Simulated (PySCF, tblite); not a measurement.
# C₄H₁₃GeSi radical: geometry, infrared bands and EPR parameters

Wanted: the infrared bands and EPR parameters of C₄H₁₃GeSi radical (`[SiH2]CCC[CH2][GeH3]`), by calculation.

Programs: tblite 0.8.0 and PySCF 2.14.0, with density-fitted response routines of our own. Each step states its level of theory. These are calculated values for one molecule in the gas phase, unless marked as measured. Atoms count from 0, in the outputs and in this text.

### 1 The molecule as given

19 atoms, charge 0, multiplicity 2; geometry from: force field or distance geometry start.

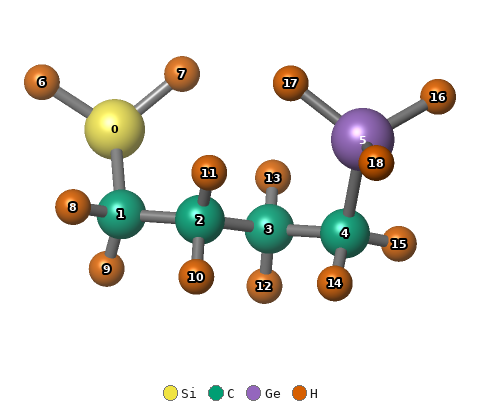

As it starts; silicon yellow, carbon teal, germanium purple, hydrogen orange, atoms numbered.

### 2 Optimising the geometry with GFN2-xTB

Job settings and geometry (Å):

```
{"job": {"kind": "relax", "xc": "GFN2-xTB", "basis": "xTB"}, "charge": 0, "multiplicity": 2}
Si     2.586100     0.711000     0.966800
C      2.004000     0.058300    -0.671200
C      0.516900    -0.085000    -0.762000
C     -0.072500    -0.996600     0.252700
C     -1.572200    -1.059500     0.065000
Ge    -2.438100     0.674200     0.239100
H      3.545000     1.813500     0.846600
H      1.502300     1.174300     1.841200
H      2.367100     0.752100    -1.440200
H      2.547900    -0.900600    -0.839600
H      0.333100    -0.569900    -1.772600
H     -0.020300     0.879200    -0.825100
H      0.317900    -2.031900     0.104200
H      0.161500    -0.636700     1.282300
H     -1.718100    -1.358600    -1.005200
H     -2.062000    -1.777100     0.765300
H     -3.310800     0.603600     1.543700
H     -1.372500     1.771000     0.409000
H     -3.325100     0.988000    -1.007500
```

On the command line:

```
$ OMP_NUM_THREADS=1 python probes_run.py task.json out
```

The driver reads the jobs from task.json and runs them one after another.

Log:

```text
step      E/eV     max force
  0    -510.17401    2.463
  1    -510.36390    0.701
  2    -510.44383    0.640
  3    -510.51033    0.506
  4    -510.54227    0.472
  5    -510.56021    0.315
  6    -510.57508    0.442
  7    -510.59053    0.407
  8    -510.60214    0.337
  9    -510.60906    0.231
 10    -510.61319    0.180
 11    -510.61625    0.179
 12    -510.61921    0.138
 13    -510.62174    0.101
 14    -510.62378    0.098
 15    -510.62558    0.100
 16    -510.62731    0.101
 17    -510.62906    0.095
 18    -510.63105    0.103
 19    -510.63351    0.150
 20    -510.63659    0.148
 21    -510.64004    0.126
 22    -510.64303    0.107
 23    -510.64505    0.091
 24    -510.64645    0.084
 25    -510.64771    0.103
 26    -510.64912    0.106
 27    -510.65061    0.088
 28    -510.65190    0.069
 29    -510.65296    0.085
 30    -510.65414    0.115
 31    -510.65583    0.126
 32    -510.65811    0.130
 33    -510.66035    0.119
 34    -510.66189    0.091
 35    -510.66289    0.085
 36    -510.66386    0.068
 37    -510.66508    0.083
 38    -510.66641    0.092
 39    -510.66770    0.075
 40    -510.66903    0.091
 41    -510.67069    0.087
 42    -510.67270    0.107
 43    -510.67495    0.098
 44    -510.67733    0.104
 45    -510.67998    0.124
 46    -510.68256    0.123
 47    -510.68401    0.213
 48    -510.68653    0.101
 49    -510.68828    0.094
 50    -510.69020    0.110
 51    -510.69206    0.105
 52    -510.69373    0.096
 53    -510.69501    0.085
 54    -510.69628    0.078
 55    -510.69789    0.126
 56    -510.69956    0.130
 57    -510.70010    0.215
 58    -510.70240    0.088
 59    -510.70405    0.077
 60    -510.70721    0.117
 61    -510.71010    0.136
 62    -510.71275    0.167
 63    -510.71447    0.146
 64    -510.71658    0.124
 65    -510.71831    0.096
 66    -510.72028    0.073
 67    -510.72221    0.088
 68    -510.72353    0.087
 69    -510.72418    0.064
 70    -510.72488    0.060
 71    -510.72562    0.056
 72    -510.72665    0.073
 73    -510.72725    0.079
 74    -510.72819    0.074
 75    -510.72919    0.099
 76    -510.73040    0.104
 77    -510.73135    0.077
 78    -510.73208    0.084
 79    -510.73285    0.081
 80    -510.73394    0.102
 81    -510.73529    0.114
 82    -510.73643    0.081
 83    -510.73672    0.127
 84    -510.73788    0.087
 85    -510.73861    0.073
 86    -510.74003    0.070
 87    -510.74139    0.093
 88    -510.74268    0.084
 89    -510.74357    0.055
 90    -510.74429    0.051
 91    -510.74496    0.048
 92    -510.74553    0.049
 93    -510.74591    0.044
 94    -510.74623    0.040
 95    -510.74659    0.041
 96    -510.74698    0.044
 97    -510.74732    0.044
 98    -510.74756    0.033
 99    -510.74773    0.036
100    -510.74785    0.024
101    -510.74796    0.023
102    -510.74805    0.030
103    -510.74817    0.034
104    -510.74833    0.034
105    -510.74849    0.029
106    -510.74862    0.025
107    -510.74870    0.020
108    -510.74877    0.022
109    -510.74884    0.023
110    -510.74891    0.023
111    -510.74899    0.020
112    -510.74909    0.025
113    -510.74923    0.028
114    -510.74939    0.030
115    -510.74959    0.037
116    -510.74983    0.036
117    -510.75013    0.037
118    -510.75041    0.029
119    -510.75060    0.029
120    -510.75073    0.028
121    -510.75085    0.023
122    -510.75098    0.020
123    -510.75109    0.014
124    -510.75114    0.022
125    -510.75118    0.014
126    -510.75122    0.013
127    -510.75128    0.016
128    -510.75135    0.018
129    -510.75142    0.017
130    -510.75149    0.018
131    -510.75155    0.016
132    -510.75162    0.013
133    -510.75168    0.015
134    -510.75173    0.016
135    -510.75179    0.017
136    -510.75185    0.019
137    -510.75193    0.018
138    -510.75199    0.014
139    -510.75205    0.017
140    -510.75210    0.017
141    -510.75215    0.015
142    -510.75220    0.012
143    -510.75223    0.011
144    -510.75227    0.013
145    -510.75231    0.014
146    -510.75235    0.014
147    -510.75240    0.017
148    -510.75244    0.019
149    -510.75248    0.020
150    -510.75255    0.017
151    -510.75262    0.020
152    -510.75269    0.017
153    -510.75274    0.014
154    -510.75278    0.012
155    -510.75282    0.015
156    -510.75286    0.015
157    -510.75291    0.014
158    -510.75296    0.016
159    -510.75300    0.014
160    -510.75304    0.016
161    -510.75306    0.013
162    -510.75308    0.007
```

The steps of the relaxation: (not every step is listed)

```
step  energy from step 0 (eV)  largest force (eV/Å)
   0                   0.0000                2.4633
   1                  -0.1899                0.7007
   2                  -0.2698                0.6400
   3                  -0.3363                0.5065
   4                  -0.3683                0.4720
   5                  -0.3862                0.3146
   6                  -0.4011                0.4421
   7                  -0.4165                0.4065
   8                  -0.4281                0.3370
  22                  -0.4690                0.1074
  36                  -0.4898                0.0683
  50                  -0.5162                0.1101
  64                  -0.5426                0.1242
  78                  -0.5581                0.0836
  92                  -0.5715                0.0487
 106                  -0.5746                0.0250
 120                  -0.5767                0.0283
 134                  -0.5777                0.0158
 148                  -0.5784                0.0187
 157                  -0.5789                0.0144
 158                  -0.5789                0.0155
 159                  -0.5790                0.0142
 160                  -0.5790                0.0155
 161                  -0.5790                0.0132
 162                  -0.5791                0.0071
```

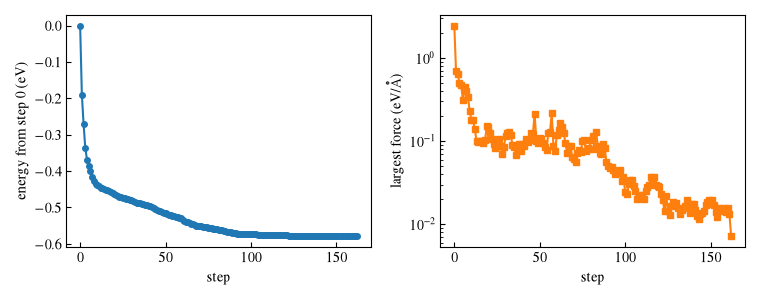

Energy and force, step by step.

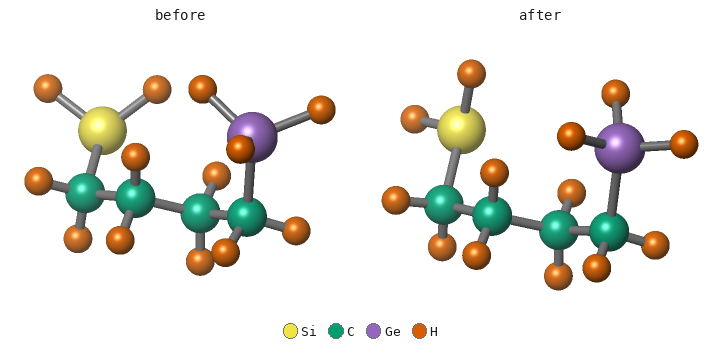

Before and after, at one scale.

Close pairs (by a distance rule), those that changed most:

```
   bond  before (Å)  after (Å)  change (Å)
Ge5–H16       1.571      1.498      -0.073
Ge5–H18       1.562      1.497      -0.065
 Si0–C1       1.857      1.901      +0.044
Ge5–H17       1.539      1.495      -0.043
 C2–H10       1.136      1.095      -0.041
  C2–C3       1.486      1.523      +0.037
 C4–Ge5       1.946      1.977      +0.031
 C4–H14       1.121      1.092      -0.029
```

The final coordinates are the input of the step that follows.

### 3 Harmonic vibrations with GFN2-xTB

Job settings and geometry (Å):

```
{"job": {"kind": "ir", "xc": "GFN2-xTB", "basis": "xTB"}, "charge": 0, "multiplicity": 2}
Si     2.395877     1.036026     0.914167
C      2.014678     0.076880    -0.682231
C      0.522018    -0.152361    -0.888666
C     -0.074818    -1.065566     0.173417
C     -1.594344    -1.132608     0.089722
Ge    -2.475966     0.603274     0.431773
H      3.823823     1.262001     1.104810
H      1.597324     2.252110     1.030069
H      2.406805     0.640075    -1.534903
H      2.532583    -0.884669    -0.685285
H      0.341052    -0.585119    -1.877624
H      0.003850     0.812963    -0.854534
H      0.347628    -2.069644     0.068280
H      0.216776    -0.688825     1.160803
H     -1.896703    -1.502226    -0.892513
H     -1.964929    -1.852481     0.823215
H     -3.898024     0.404295     0.857430
H     -1.782854     1.356560     1.521784
H     -2.524579     1.498566    -0.767175
```

Log:

```text
mode    cm-1     km/mol
  1      23.4      0.05
  2      72.0      0.04
  3      97.2      0.44
  4     128.8      0.19
  5     140.0      0.23
  6     209.2      0.56
  7     228.6      0.45
  8     293.3      0.98
  9     420.3      5.58
 10     461.3     38.08
 11     501.0     79.86
 12     505.6     67.97
 13     542.8     15.11
 14     592.0     47.14
 15     700.9      6.02
 16     744.4    121.69
 17     753.4     79.03
 18     784.4    247.02
 19     788.3    340.35
 20     835.2     17.44
 21     862.9     89.11
 22     881.1    125.44
 23     973.9      1.03
 24     998.3     18.02
 25    1069.2     13.22
 26    1081.8      2.97
 27    1124.3     10.51
 28    1133.8      1.61
 29    1216.0      0.45
 30    1253.9      5.34
 31    1277.6      0.38
 32    1296.5      0.18
 33    1306.8      0.54
 34    1368.7      1.04
 35    1459.8      0.36
 36    1481.6      0.25
 37    1491.5      0.56
 38    1494.9      0.07
 39    1972.7    145.71
 40    2056.1    505.48
 41    2068.3    506.39
 42    2277.9    148.78
 43    2299.7    560.51
 44    2905.6     17.29
 45    2917.1     66.12
 46    2924.6     39.54
 47    2941.3     19.94
 48    2946.2     32.61
 49    2949.5    124.92
 50    2959.9     48.29
 51    2970.2     56.29
```

Which atoms move in the most intense modes:

```
cm⁻¹  km/mol                         atoms
 784   247.0    H8 17 %, C1 15 %, H18 10 %
 788   340.4  H17 28 %, H16 23 %, H18 16 %
 881   125.4            H18 46 %, H16 40 %
1973   145.7  H18 36 %, H16 36 %, H17 28 %
2056   505.5            H18 51 %, H16 47 %
2068   506.4  H17 71 %, H16 16 %, H18 11 %
2278   148.8              H7 77 %, H6 21 %
2300   560.5              H6 76 %, H7 20 %
```

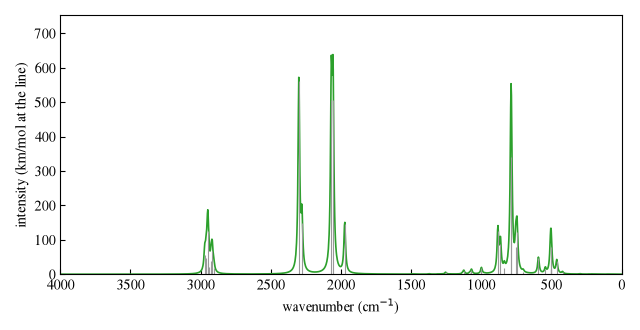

The infrared spectrum from these modes, unscaled. Lines are broadened to a width of 14 cm⁻¹ (Lorentzian).

### 4 EPR parameters: B3LYP/def2-TZVP-core+pcH-1

The job, as its differences from that of step 3:

```diff
@@ -1,2 +1,2 @@
-{"job": {"kind": "ir", "xc": "GFN2-xTB", "basis": "xTB"}, "charge": 0, "multiplicity": 2}
+{"job": {"kind": "epr", "basis": "pcH-1"}, "charge": 0, "multiplicity": 2}
 Si     2.395877     1.036026     0.914167
```

Method: UKS B3LYP, def2-TZVP-core on Ge, pcH-1 on C H Si, non-relativistic, mean-field spin-orbit, GIAO.

Log:

```text
UKS, coarse grid
  cycle   1  E = -2526.66342900  |g| = 1.35e+00
  cycle   2  E = -2526.58973113  |g| = 9.31e-01
  cycle   3  E = -2526.73647495  |g| = 3.71e-01
  cycle   4  E = -2526.77462550  |g| = 4.09e-02
  cycle   5  E = -2526.77541211  |g| = 1.41e-02
  cycle   6  E = -2526.77548839  |g| = 2.02e-03
  cycle   7  E = -2526.77549166  |g| = 7.93e-04
UKS, final grid
  cycle   1  E = -2526.77550375  |g| = 9.37e-04
  cycle   2  E = -2526.77550327  |g| = 1.36e-03
  cycle   3  E = -2526.77550419  |g| = 4.49e-05
  cycle   4  E = -2526.77550419  |g| = 2.56e-05
E = -2526.77550419 Eh   <S^2> = 0.7516 (exact 0.7500)
g shifts (ppm)      1          2          3
  rmc          -128       -128       -128
  gc             13         21         11
  oz_so          52       2074       2544
  total         -62       1967       2427
hyperfine (MHz)  atom isotope    a_iso     a_fc   dipolar eigenvalues
    0  29Si    -417.65    -418.69   -177.56     88.65     88.91
    1   13C       6.74       6.71     -3.78     -3.61      7.40
    2   13C      -0.31      -0.31     -0.63     -0.19      0.82
    3   13C       5.79       5.79     -2.38     -1.60      3.98
    4   13C      -0.18      -0.18     -0.29     -0.25      0.55
    5  73Ge       0.01       0.01     -0.04     -0.01      0.04
    6    1H      25.53      25.50    -10.39      1.48      8.92
    7    1H      28.58      28.56    -10.43      1.56      8.88
    8    1H      61.41      61.42     -4.41      0.87      3.54
    9    1H       6.07       6.06     -4.06     -2.46      6.52
   10    1H       2.84       2.84     -1.45     -0.89      2.34
   11    1H      -0.12      -0.13     -2.04     -1.51      3.56
   12    1H       0.20       0.20     -1.78     -1.04      2.82
   13    1H       3.97       3.97     -6.52     -4.00     10.51
   14    1H       2.87       2.87     -0.61     -0.51      1.12
   15    1H       0.60       0.60     -0.73     -0.64      1.37
   16    1H      -0.00      -0.00     -0.33     -0.32      0.64
   17    1H       0.44       0.44     -1.04     -1.03      2.07
   18    1H       0.00       0.00     -0.50     -0.48      0.98
```

Run time: 3.7 min. Hardware: 1 thread of Arm Neoverse V2, shared host; peak memory 1.4 GiB.

Principal g values 2.00226, 2.00429, 2.00475; g(iso) = 2.00376, against 2.00232 for a free electron.

Hyperfine couplings; where a row names several nuclei, a(iso) is their mean (it holds for fast rotation or exchange) and the dipolar term the largest among them:

```
       nuclei  isotope  a(iso) (MHz)  a(iso) (G, at g = 2.0023)  largest dipolar term (MHz)
          Si0     29Si        -417.7                     -149.0                      -177.6
       H8, H9       1H          33.7                       12.0                         6.5
       H6, H7       1H          27.1                        9.7                       -10.4
           C1      13C           6.7                        2.4                         7.4
           C3      13C           5.8                        2.1                         4.0
     H12, H13       1H           2.1                        0.7                        10.5
     H14, H15       1H           1.7                        0.6                         1.4
     H10, H11       1H           1.4                        0.5                         3.6
           C2      13C          -0.3                       -0.1                         0.8
           C4      13C          -0.2                       -0.1                         0.5
H16, H17, H18       1H           0.1                        0.1                         2.1
          Ge5     73Ge           0.0                        0.0                         0.0
```

Mulliken spin populations:

Si0 0.99; C1 -0.01; C2 0.00; C3 0.02; C4 0.00; Ge5 0.00; H6 0.00; H7 0.00; H8 0.02; H9 0.00; H10 0.00; H11 0.00; H12 0.00; H13 0.00; H14 0.00; H15 0.00; H16 0.00; H17 0.00; H18 0.00

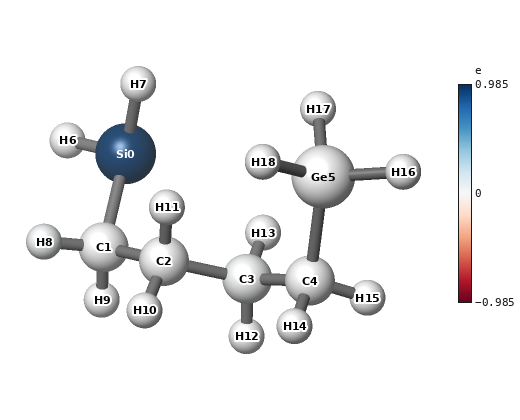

Mulliken spin populations, as colours on the atoms.

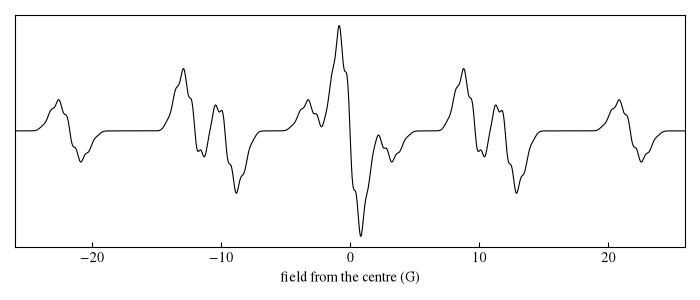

First-order isotropic spectrum (first derivative, main isotopes with spin only, couplings over 0.8 MHz, Gaussian width 0.3 G; couplings of the frozen geometry, rotation of groups not averaged beyond the rows shown).

Orbitals, density, ELF and potential are computed afterwards from the orbital file.

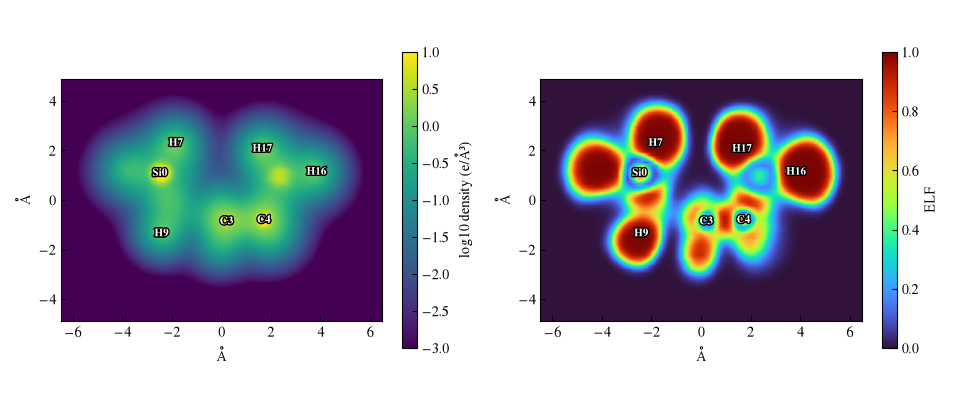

Density (left) and ELF (right) in a plane through or near 7 of the atoms.

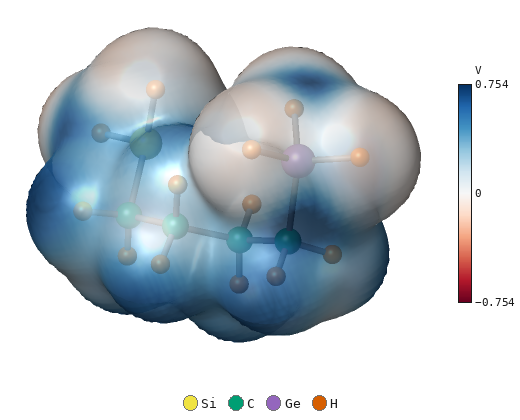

The potential that a unit positive charge feels on the 0.002 e/bohr³ surface, from -0.11 to 0.75 V.

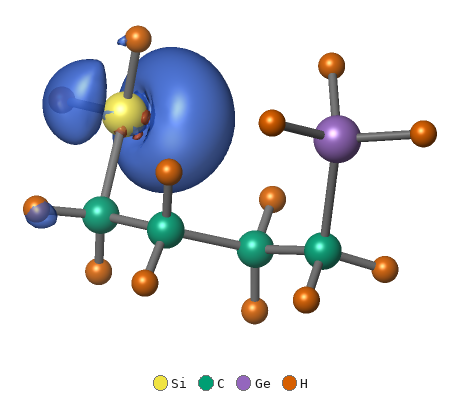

Spin density at ±0.04 e/Å³ (alpha excess blue, beta excess red).

### 5 Results

```
                                 quantity                    value
strongest single infrared mode (GFN2-xTB)    2300 cm⁻¹, 561 km/mol
             zero-point energy (GFN2-xTB)            92.6 kcal/mol
                           g(iso) (B3LYP)                  2.00376
                                     ⟨S²⟩       0.752 (exact 0.75)
       largest a(iso) (averaged by class)  29Si on Si0, -417.7 MHz
    surface potential, least and greatest       -0.11 V and 0.75 V
```

What this shows: Relaxing lowered the energy by 0.579 eV in 162 steps; the close pair that moved most is Ge5–H16, from 1.571 to 1.498 Å. All 51 modes are real, so the xTB geometry is a minimum. The strongest single mode, at 2300 cm⁻¹, moves mainly H6. GFN2-xTB is a fitted tight-binding method: band positions and strengths are rough. Its intensities can rank the bands wrongly. Si0 carries the largest spin population, 0.99 e. The isotropic g lies 1.4 ppt above the free-electron value. The hyperfine terms hold no scalar relativity, which the heavier nuclei need.
